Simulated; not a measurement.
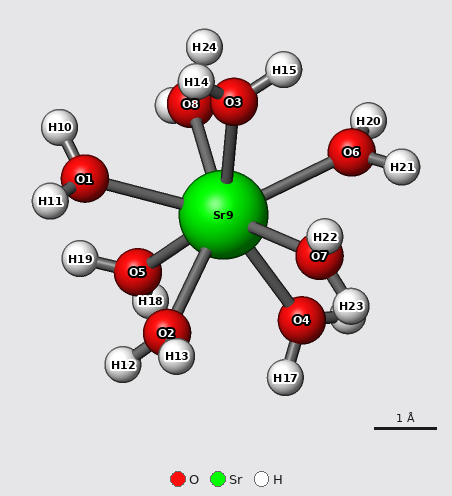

Fig. 1: The input geometry (ball-and-stick view, seen at a tilt; atoms are numbered from 1 in the order of the input). Sticks mark near contacts. Bond lengths as drawn: H–O 0.96 Å and O–Sr 2.35 to 2.40 Å.

Run report: SrH16O8 (charge +2), geometry relaxation (part 1 of 2)

SrH16O8, charge +2, computed with RKS PBE-D4/def2-SVP.

The geometry comes from this level: GFN2-xTB. Figures and captions count atoms from 1; the log counts them from 0 in places.

## Input
```yaml
crystal:
  periodic: [false, false, false]
  atoms:
    - { symbol: O, position_ang: [0.99204, -1.28482, 1.76328] }
    - { symbol: O, position_ang: [-1.72403, -0.43095, 1.54138] }
    - { symbol: O, position_ang: [0.83512, -1.96235, -0.99278] }
    - { symbol: O, position_ang: [-1.41473, 1.85578, -0.39176] }
    - { symbol: O, position_ang: [0.42788, 1.56124, 1.74947] }
    - { symbol: O, position_ang: [0.39523, 0.65488, -2.25746] }
    - { symbol: O, position_ang: [-1.81602, -0.93366, -1.25475] }
    - { symbol: O, position_ang: [2.30084, 0.53, -0.15511] }
    - { symbol: Sr, position_ang: [0.00219, 0.0014, -0.00045] }
    - { symbol: H, position_ang: [1.94074, -1.43648, 1.81856] }
    - { symbol: H, position_ang: [0.58243, -1.90332, 2.37657] }
    - { symbol: H, position_ang: [-1.73803, -0.05262, 2.4261] }
    - { symbol: H, position_ang: [-2.46657, -1.04122, 1.49919] }
    - { symbol: H, position_ang: [1.03082, -2.82439, -0.61311] }
    - { symbol: H, position_ang: [0.9554, -2.05453, -1.94309] }
    - { symbol: H, position_ang: [-1.34468, 2.54676, -1.05786] }
    - { symbol: H, position_ang: [-2.08849, 2.14945, 0.22911] }
    - { symbol: H, position_ang: [0.32784, 2.51696, 1.80587] }
    - { symbol: H, position_ang: [0.94998, 1.2998, 2.51431] }
    - { symbol: H, position_ang: [1.06036, 1.22061, -2.66261] }
    - { symbol: H, position_ang: [-0.2784, 0.50836, -2.92879] }
    - { symbol: H, position_ang: [-1.97499, -1.84598, -1.51714] }
    - { symbol: H, position_ang: [-2.6474, -0.46611, -1.38244] }
    - { symbol: H, position_ang: [2.9129, 0.07018, -0.7379] }
    - { symbol: H, position_ang: [2.77346, 1.30006, 0.17607] }
total_charge: 2
basis:
  gaussian: { orbitals: def2-SVP }
hamiltonian:
  xc: pbe
  dispersion: d4
relax:
  f_tol: 0.03
  max_steps: 200
```

Launch command:
```bash
dft run input.yaml --threads 8 --pin off --max-ram 22528MiB --backend cpu --events-out ev --progress --plain --runs-dir out
```

## Log
```
The last accepted step is kept in [file] (removed where the run ends without a failure and the disk answers)
Engine: dft, x86_64-unknown-linux-gnu
Functional definition: PBE
  parameter kappa = 0.804
  parameter beta = 0.06672455060314922
  exchange = pbe_x(kappa = kappa, mu = beta*pi^2/3)
  correlation = pbe_c(beta = beta)
2353 factors; their error is unknown
mean field evaluation 1: about -17367.1628 eV, gradient 2.0e2 eV
mean field evaluation 2: about -17036.2332 eV, gradient 4.2e2 eV
mean field evaluation 4: about -17433.9152 eV, gradient 1.5e1 eV
mean field evaluation 8: about -17434.2289 eV, gradient 1.4e-1 eV
mean field evaluation 16: about -17434.2290 eV, gradient 1.4e-5 eV
mean field -17434.22895783 eV, -640.6960968554 hartree, gradient 1.4e-5 eV, S^2 0.000000; 0 other end points of the search recorded, 0 dependent functions left out
the calculation of the forces begins
reference -17434.22906781 eV, -640.6961008973 hartree; 44, 44 occupied and 171, 171 virtual orbitals, 2353 factors
relax step   1: F+E_penalty+E_count = -17434.68219040 eV  Δ(F+E_penalty+E_count) = +0.000e0 eV  max|allowed force component| = 7.414e-1 eV/Å  Δτ_max = 0.0000 Å  (27 SCF iters, accepted)
these checks for a lower state are left out or cut short: starts, cluster_reference, orbital_swaps, neighbouring_geometries, increment
2353 factors; their error is unknown
mean field -17435.51445136 eV, -640.7433378712 hartree, gradient 6.7e-6 eV, S^2 0.000000; 0 other end points of the search recorded, 0 dependent functions left out
[... from here on the field's lines of each further geometry are left out, up to the last ...]
relax step   2: F+E_penalty+E_count = -17435.91547222 eV  Δ(F+E_penalty+E_count) = -1.233e0 eV  max|allowed force component| = 2.989e-1 eV/Å  Δτ_max = 0.1949 Å  (27 SCF iters, accepted)
relax step   3: F+E_penalty+E_count = -17435.98885131 eV  Δ(F+E_penalty+E_count) = -7.338e-2 eV  max|allowed force component| = 8.599e-1 eV/Å  Δτ_max = 0.1999 Å  (30 SCF iters, accepted)
relax step   4: F+E_penalty+E_count = -17435.41028901 eV  Δ(F+E_penalty+E_count) = +5.786e-1 eV  max|allowed force component| = 2.906e0 eV/Å  Δτ_max = 0.1950 Å  (31 SCF iters, rejected (line search))
relax step   5: F+E_penalty+E_count = -17436.05784433 eV  Δ(F+E_penalty+E_count) = -6.899e-2 eV  max|allowed force component| = 4.088e-2 eV/Å  Δτ_max = 0.0975 Å  (26 SCF iters, accepted)
relax step   6: F+E_penalty+E_count = -17436.06116971 eV  Δ(F+E_penalty+E_count) = -3.325e-3 eV  max|allowed force component| = 4.327e-2 eV/Å  Δτ_max = 0.0647 Å  (26 SCF iters, accepted)
relax step   7: F+E_penalty+E_count = -17436.06292403 eV  Δ(F+E_penalty+E_count) = -1.754e-3 eV  max|allowed force component| = 1.136e-1 eV/Å  Δτ_max = 0.0898 Å  (26 SCF iters, accepted)
relax step   8: F+E_penalty+E_count = -17436.05924772 eV  Δ(F+E_penalty+E_count) = +3.676e-3 eV  max|allowed force component| = 5.013e-1 eV/Å  Δτ_max = 0.0739 Å  (27 SCF iters, rejected (line search))
relax step   9: F+E_penalty+E_count = -17436.06864627 eV  Δ(F+E_penalty+E_count) = -5.722e-3 eV  max|allowed force component| = 3.440e-2 eV/Å  Δτ_max = 0.0370 Å  (26 SCF iters, accepted)
relax step  10: F+E_penalty+E_count = -17436.06872090 eV  Δ(F+E_penalty+E_count) = -7.463e-5 eV  max|allowed force component| = 3.279e-2 eV/Å  Δτ_max = 0.0039 Å  (21 SCF iters, accepted)
relax step  11: F+E_penalty+E_count = -17436.07001670 eV  Δ(F+E_penalty+E_count) = -1.296e-3 eV  max|allowed force component| = 8.564e-3 eV/Å  Δτ_max = 0.0348 Å  (26 SCF iters, accepted)
relax step  12: F+E_penalty+E_count = -17436.07069694 eV  Δ(F+E_penalty+E_count) = -6.802e-4 eV  max|allowed force component| = 7.461e-2 eV/Å  Δτ_max = 0.0599 Å  (26 SCF iters, accepted)
relax step  13: F+E_penalty+E_count = -17436.06962200 eV  Δ(F+E_penalty+E_count) = +1.075e-3 eV  max|allowed force component| = 1.429e-1 eV/Å  Δτ_max = 0.0466 Å  (26 SCF iters, rejected (line search))
relax step  14: F+E_penalty+E_count = -17436.07169134 eV  Δ(F+E_penalty+E_count) = -9.944e-4 eV  max|allowed force component| = 3.328e-2 eV/Å  Δτ_max = 0.0233 Å  (26 SCF iters, accepted)
the calculation of the forces begins
reference -17435.69217688 eV, -640.7498691639 hartree; 44, 44 occupied and 171, 171 virtual orbitals, 2353 factors
relax step  15: F+E_penalty+E_count = -17436.07191906 eV  Δ(F+E_penalty+E_count) = -2.277e-4 eV  max|allowed force component| = 3.929e-3 eV/Å  Δτ_max = 0.0144 Å  (26 SCF iters, accepted)
2353 factors; their error is unknown
mean field evaluation 128: about -17435.6920 eV, gradient 1.2e-1 eV
```

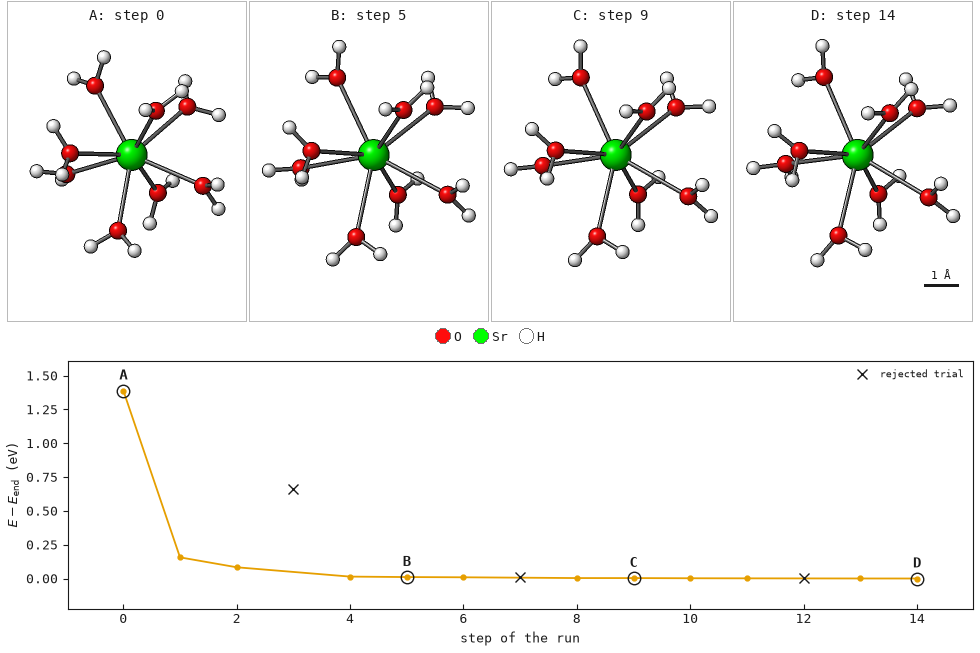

Fig. 2: Frames of the relaxation (ball-and-stick view, seen at a tilt) above the curves, on which the letters mark them (the first geometry is step 0 here and step 1 in the log).

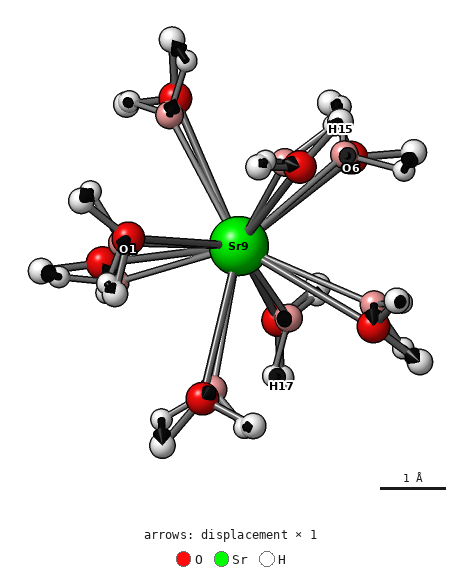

Fig. 3: Start (faint) and end (solid) with the displacements as black arrows, at true length (ball-and-stick view, seen at a tilt). The two geometries are laid on each other by the best rigid fit. The largest moves after the best rigid fit, 0.58 Å, are those of H19 and H21. By element the largest moves are H 0.58 Å, O 0.44 Å, Sr 0.01 Å. Among the contacts that change: O2–Sr9 2.355 → 2.609 Å, O8–Sr9 2.364 → 2.608 Å, O6–Sr9 2.382 → 2.625 Å, O5–Sr9 2.383 → 2.625 Å. Among the angles that change: Sr9–O2–H13 130.8° → 110.9°, Sr9–O6–H20 132.4° → 114.6°, Sr9–O2–H12 122.7° → 139.9°. Over 14 geometry steps the energy falls by 1.390 eV. Largest force component: 0.74 eV/Å at the start, 0.0039 eV/Å at the end. The line search rejected the trial steps at points 3, 7, 12 (counted from 0) and went back. (Atoms are counted from 1 in the order of the input.)

```
mean field -17435.69206164 eV, -640.7498649286 hartree, gradient 2.0e-5 eV, S^2 0.000000; 1 other end points of the search recorded, 0 dependent functions left out
the calculation of the forces begins
reference -17435.69217688 eV, -640.7498691639 hartree; 44, 44 occupied and 171, 171 virtual orbitals, 2353 factors
Total energy: -17436.07203431 eV, -640.7638286666 hartree
Atom 0 at     1.020434    -1.712564     1.708074 Å, force    -0.001318     0.000714    -0.001303 eV/Å
Atom 1 at    -1.757914    -0.687042     1.793637 Å, force     0.003929     0.002054     0.003084 eV/Å
Atom 2 at     0.665592    -2.253200    -1.120676 Å, force    -0.001479     0.000337    -0.002088 eV/Å
Atom 3 at    -1.373412     2.204731    -0.285777 Å, force    -0.000963     0.000715     0.002256 eV/Å
Atom 4 at     0.779877     1.820238     1.731892 Å, force    -0.000677    -0.000232    -0.000825 eV/Å
Atom 5 at     0.289181     1.057549    -2.390535 Å, force     0.000454     0.000039     0.000198 eV/Å
Atom 6 at    -2.098222    -1.186844    -1.040379 Å, force    -0.000156     0.000475     0.000638 eV/Å
Atom 7 at     2.472085     0.751198    -0.393468 Å, force    -0.000255    -0.000429    -0.001116 eV/Å
Atom 8 at     0.002805     0.008567    -0.001096 Å, force     0.001861    -0.002255    -0.000572 eV/Å
Atom 9 at     1.898769    -1.909508     2.088860 Å, force    -0.001519    -0.001343     0.001169 eV/Å
Atom 10 at     0.381943    -2.037658     2.374385 Å, force    -0.000358     0.000131     0.000293 eV/Å
Atom 11 at    -2.089697    -0.397979     2.665987 Å, force    -0.000321    -0.001306    -0.002140 eV/Å
Atom 12 at    -2.507891    -1.162030     1.381556 Å, force    -0.001962    -0.001077    -0.000113 eV/Å
Atom 13 at     1.004116    -2.889138    -0.458203 Å, force     0.000246     0.000018     0.000831 eV/Å
Atom 14 at     0.974856    -2.596449    -1.981589 Å, force    -0.000648     0.000288     0.001260 eV/Å
Atom 15 at    -1.231703     2.624027    -1.158512 Å, force     0.000069     0.000189     0.000423 eV/Å
Atom 16 at    -2.186066     2.619352     0.063994 Å, force    -0.000606     0.000102    -0.000134 eV/Å
Atom 17 at     0.334705     2.686885     1.643892 Å, force    -0.000025     0.001378     0.000482 eV/Å
Atom 18 at     1.150820     1.824214     2.636100 Å, force     0.000229     0.001375    -0.000527 eV/Å
Atom 19 at     1.185139     1.402335    -2.578773 Å, force     0.000697     0.000186    -0.000527 eV/Å
Atom 20 at    -0.121395     0.944288    -3.270201 Å, force     0.000929     0.001184     0.000172 eV/Å
Atom 21 at    -1.906181    -2.063025    -1.431221 Å, force     0.000977    -0.000312    -0.000525 eV/Å
Atom 22 at    -2.949543    -0.918551    -1.438603 Å, force     0.000438    -0.002177    -0.000271 eV/Å
Atom 23 at     3.304565     0.388511    -0.754187 Å, force     0.000148     0.000055    -0.000047 eV/Å
Atom 24 at     2.751026     1.461142     0.219503 Å, force     0.000311    -0.000108    -0.000617 eV/Å
Dipole moment:     0.003180     0.006450    -0.002975 e Å
```

## Trajectory as extended XYZ (Å, eV, eV/Å), 15 frames, from step=1 to step=15
```
25
Properties=species:S:1:pos:R:3:forces:R:3 step=1 energy=-17434.68219
O     0.9920   -1.2848    1.7633    0.0174  -0.0124   0.2737
O    -1.7240   -0.4309    1.5414   -0.3864  -0.0819   0.2685
O     0.8351   -1.9624   -0.9928    0.2132  -0.4122  -0.1636
O    -1.4147    1.8558   -0.3918   -0.2711   0.2587  -0.1617
O     0.4279    1.5612    1.7495   -0.0833   0.2607   0.2108
O     0.3952    0.6549   -2.2575    0.1983   0.0441  -0.2823
O    -1.8160   -0.9337   -1.2548   -0.0513  -0.0995  -0.2426
O     2.3008    0.5300   -0.1551    0.4114   0.0724   0.0847
Sr    0.0022    0.0014   -0.0004   -0.0301   0.0196  -0.0005
H     1.9407   -1.4365    1.8186    0.7290  -0.2079   0.1833
H     0.5824   -1.9033    2.3766   -0.1661  -0.4849   0.5415
H    -1.7380   -0.0526    2.4261   -0.1560   0.2334   0.7380
H    -2.4666   -1.0412    1.4992   -0.6343  -0.4182   0.0847
H     1.0308   -2.8244   -0.6131    0.2142  -0.7142   0.1745
H     0.9554   -2.0545   -1.9431    0.1595  -0.2230  -0.7414
H    -1.3447    2.5468   -1.0579   -0.0756   0.5905  -0.4639
H    -2.0885    2.1494    0.2291   -0.6025   0.3565   0.3785
H     0.3278    2.5170    1.8059   -0.0354   0.7136   0.1830
H     0.9500    1.2998    2.5143    0.3980  -0.0778   0.6831
H     1.0604    1.2206   -2.6626    0.4458   0.3931  -0.4371
H    -0.2784    0.5084   -2.9288   -0.4527  -0.0676  -0.6485
H    -1.9750   -1.8460   -1.5171   -0.2531  -0.6413  -0.2829
H    -2.6474   -0.4661   -1.3824   -0.7144   0.2434  -0.1901
H     2.9129    0.0702   -0.7379    0.6323  -0.2790  -0.3964
H     2.7735    1.3001    0.1761    0.4933   0.5340   0.2069
25
Properties=species:S:1:pos:R:3:forces:R:3 step=2 energy=-17435.91547
O     1.0665   -1.3695    1.8912   -0.1287   0.2168  -0.2075
O    -1.8537   -0.4649    1.6732    0.1937   0.0495  -0.1768
O     0.8951   -2.1173   -1.0814   -0.0926   0.2224   0.1139
O    -1.5266    2.0001   -0.4173    0.1476  -0.2500   0.0414
O     0.4652    1.6687    1.8823   -0.0773  -0.1947  -0.2083
O     0.4150    0.6997   -2.4255   -0.0324  -0.1002   0.2760
O    -1.9440   -0.9939   -1.3498    0.2638   0.1472   0.1243
O     2.4808    0.5684   -0.1715   -0.2738  -0.0937   0.0369
Sr    0.0011    0.0018   -0.0005    0.0014   0.0059  -0.0008
H     2.0240   -1.5279    1.9381    0.2232  -0.1327   0.1562
H     0.6540   -1.9937    2.5102    0.0287  -0.1957   0.2226
H    -1.8736   -0.0771    2.5637   -0.1580   0.0290   0.2630
H    -2.6126   -1.0681    1.6195   -0.2423  -0.1160   0.1237
H     1.1088   -2.9805   -0.6918    0.0962  -0.2779  -0.0332
H     1.0243   -2.2090   -2.0399    0.1019  -0.1800  -0.2284
H    -1.4532    2.6935   -1.0929   -0.0991   0.2585  -0.1234
H    -2.2155    2.2931    0.2016   -0.2320   0.2051   0.0464
H     0.3615    2.6322    1.9432    0.0301   0.2492   0.1492
H     0.9905    1.3992    2.6541    0.1145   0.0785   0.2667
H     1.0865    1.2674   -2.8372    0.1112   0.1308  -0.2364
H    -0.2678    0.5477   -3.1000   -0.0772   0.0218  -0.2899
H    -2.1056   -1.9142   -1.6141   -0.1761  -0.2011  -0.1319
H    -2.7851   -0.5220   -1.4676   -0.2765  -0.0109  -0.1233
H     3.1045    0.0994   -0.7501    0.2989  -0.0229  -0.0877
H     2.9537    1.3458    0.1670    0.2546   0.1611   0.0272
25
Properties=species:S:1:pos:R:3:forces:R:3 step=3 energy=-17435.98885
O     1.1077   -1.5072    1.8301    0.3809  -0.3839   0.6235
O    -1.8405   -0.5150    1.7280   -0.3412  -0.0841   0.4057
O     0.7991   -2.1698   -1.1347    0.3164  -0.5476  -0.2308
O    -1.4856    2.0657   -0.3712   -0.4129   0.5310  -0.0350
O     0.6356    1.7081    1.8801    0.1241   0.3631   0.6413
O     0.2824    0.8484   -2.4428    0.1306   0.0819  -0.8599
O    -2.0386   -1.0331   -1.2278   -0.6638  -0.3392  -0.5293
O     2.4978    0.6284   -0.2763    0.7297   0.0926  -0.0424
Sr    0.0226   -0.0026    0.0212   -0.1764   0.0810  -0.1378
H     2.0605   -1.6268    2.0664   -0.4662   0.0838  -0.1924
H     0.6412   -1.9937    2.5515    0.1280   0.2113  -0.3606
H    -2.0162   -0.1875    2.6409    0.0420  -0.1439  -0.3849
H    -2.6146   -1.0859    1.5209    0.2408   0.1937   0.0543
H     1.1047   -2.9525   -0.6176   -0.1421   0.3266  -0.2150
H     1.0494   -2.3878   -2.0640   -0.1261   0.1021   0.4247
H    -1.3869    2.6480   -1.1596   -0.0008  -0.2401   0.2651
H    -2.2547    2.4535    0.1128    0.3940  -0.2250  -0.2284
H     0.3573    2.6513    1.9526    0.0968  -0.3712  -0.1033
H     1.0301    1.5230    2.7679   -0.1805   0.0671  -0.4873
H     1.0818    1.2777   -2.8345   -0.3675  -0.1811   0.2663
H    -0.2555    0.6183   -3.2431    0.2727   0.1363   0.5572
H    -2.0752   -1.9341   -1.6351    0.0993   0.4563   0.2721
H    -2.8843   -0.6211   -1.5391    0.5321  -0.1658   0.2584
H     3.2603    0.1999   -0.7365   -0.4153   0.1976   0.2091
H     2.9153    1.3739    0.2146   -0.1950  -0.2425  -0.1709
25
Properties=species:S:1:pos:R:3:forces:R:3 step=4 energy=-17435.41029 accepted=F
O     1.1025   -1.3724    1.9436    0.7415  -2.9055   1.3325
O    -1.8075   -0.6428    1.7976   -1.4973   0.5739   0.8032
O     0.9505   -2.1734   -1.0771    0.0492  -1.4467   0.0444
O    -1.4558    2.1607   -0.3523   -0.6527   0.1967  -0.0122
O     0.5174    1.6849    1.9520    0.8965   1.6681   0.9940
O     0.4269    0.7276   -2.4932   -0.3152   1.7148  -2.4022
O    -2.0133   -1.0577   -1.3391   -1.3051  -0.7325  -0.2786
O     2.5367    0.5656   -0.1255    1.3773   1.5459  -0.2633
Sr   -0.0194    0.0081    0.0031    0.3248  -0.1081   0.1968
H     2.0611   -1.7187    1.9949   -1.3855   0.9525  -0.2527
H     0.6575   -2.1542    2.4665    0.6088   1.9797  -1.1032
H    -2.0977   -0.0994    2.6014    0.6620  -0.7588  -1.0362
H    -2.6762   -1.0499    1.5260    0.7964   0.1713   0.1991
H     1.0520   -3.0715   -0.6321   -0.0819   1.1937  -0.4885
H     1.0509   -2.4081   -2.0326   -0.0116   0.2675   0.4290
H    -1.4287    2.6950   -1.1752    0.0180  -0.0510   0.1920
H    -2.3168    2.4243    0.0628    0.6022  -0.1048  -0.1939
H     0.4755    2.6968    1.9183   -0.1690  -1.4522  -0.1141
H     1.1256    1.5695    2.7465   -0.7932  -0.2220  -0.9492
H     1.0694    1.4213   -2.8879   -0.8693  -1.3178   0.9283
H    -0.2792    0.7588   -3.2386    1.1500  -0.3948   1.4725
H    -2.1815   -2.0174   -1.5756    0.3660   0.9782   0.2167
H    -2.9271   -0.6713   -1.4573    0.8771  -0.2256   0.0550
H     3.2412    0.2292   -0.7439   -0.6329   0.0259   0.4800
H     2.9299    1.4741    0.1224   -0.7560  -1.5485  -0.2493
```

The run behind this (25 atoms in its input) needed 3.1 min of wall time on 8 threads of AMD EPYC (Zen 3), with a peak memory of 0.4 GiB. The host was shared, so the time is rough. The program was a development build.
